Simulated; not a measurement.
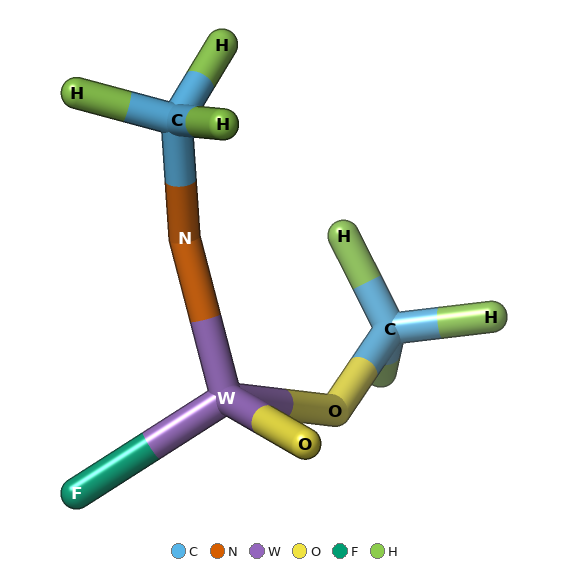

Starting geometry of the run.

Input file:

```yaml
crystal:
  periodic: [false, false, false]
  atoms:
    - {symbol: C, position_ang: [0.741379, -2.010654, 0.947791]}
    - {symbol: N, position_ang: [0.754384, -0.630694, 0.615040]}
    - {symbol: W, position_ang: [0.376443, 1.054888, 0.854864]}
    - {symbol: O, position_ang: [-0.578864, 1.185776, 2.265023]}
    - {symbol: F, position_ang: [1.984742, 2.003528, 1.048798]}
    - {symbol: O, position_ang: [-0.611878, 1.628213, -0.619586]}
    - {symbol: C, position_ang: [-1.116800, 1.076374, -1.810640]}
    - {symbol: H, position_ang: [1.762870, -2.371036, 1.104355]}
    - {symbol: H, position_ang: [0.306304, -2.593651, 0.129902]}
    - {symbol: H, position_ang: [0.159897, -2.199689, 1.856869]}
    - {symbol: H, position_ang: [-0.908347, 1.764900, -2.632667]}
    - {symbol: H, position_ang: [-0.651266, 0.110010, -2.022943]}
    - {symbol: H, position_ang: [-2.198365, 0.947233, -1.722107]}
basis:
  gaussian: {orbitals: def2-SVP}
hamiltonian: {xc: {name: revPBE}, dispersion: d3bj}
md: {timestep: 0.5 fs, n_steps: 50, ensemble: nvt_nose_hoover, temperature: 1000, initial_velocities: maxwell_boltzmann, seed: 87}
```

It was started with:

```sh
dft run in.yaml --threads 2 --pin off --events-out ev --progress --plain --max-ram 32768MiB --backend cpu
```

What the program printed (its end):

```
mean field -12293.15107392 eV, -451.7649693693 hartree, gradient 2.9e-5 eV, S^2 0.000000; 1 other end points of the search recorded, 0 dependent functions left out
the calculation of the forces begins
reference -12293.15115531 eV, -451.7649723606 hartree; 32, 32 occupied and 114, 114 virtual orbitals, 1577 factors
md step    50: t =    25.00 fs  T =   352.6 K  F+E_penalty+E_count = -12293.80047358 eV  E_kin = 0.501367 eV  conserved = -12293.31566898 eV  (38 SCF iters, 11 dispersion substeps)
Total energy: -12293.80055497 eV, -451.7888373580 hartree
Atom 0 at     0.598925    -2.117900     1.018508 Å, force    -2.103257     2.060325    -0.085319 eV/Å
Atom 1 at     0.851230    -0.690388     0.732941 Å, force    -0.923904     0.110873    -0.751207 eV/Å
Atom 2 at     0.390007     1.033499     0.843078 Å, force    -1.059147     1.155338     2.832295 eV/Å
Atom 3 at    -0.516041     1.133040     2.418441 Å, force     1.499425    -0.165427    -3.415241 eV/Å
Atom 4 at     1.928501     2.241338     1.046547 Å, force    -1.061343    -1.298001    -0.289864 eV/Å
Atom 5 at    -0.721861     1.690459    -0.656295 Å, force     0.750707    -1.031448     0.370709 eV/Å
Atom 6 at    -1.092451     1.179401    -1.962561 Å, force    -2.136650     4.184977    -0.357452 eV/Å
Atom 7 at     1.471896    -2.669485     0.855187 Å, force     1.961244    -1.361189    -0.585867 eV/Å
Atom 8 at    -0.277083    -2.549574     0.409639 Å, force     0.943164     0.598640     0.440310 eV/Å
Atom 9 at     0.345658    -2.208555     2.083014 Å, force    -0.232758    -0.124458     0.458284 eV/Å
Atom 10 at    -0.662182     1.877355    -2.851332 Å, force    -0.851126    -1.221087     1.861041 eV/Å
Atom 11 at    -0.732738     0.226240    -2.072516 Å, force     1.259855    -3.184662    -0.557175 eV/Å
Atom 12 at    -2.278130     1.129362    -2.041726 Å, force     1.953790     0.276119     0.079485 eV/Å
Dipole moment:    -0.144146    -0.651955    -0.723484 e Å
```

Self-consistency was reached.

Timing: the run behind this (13 atoms in its input) took 2.5 min (wall time) on 2 threads of AMD EPYC 7R13. The host was shared, so the time is rough. The program was a development build.
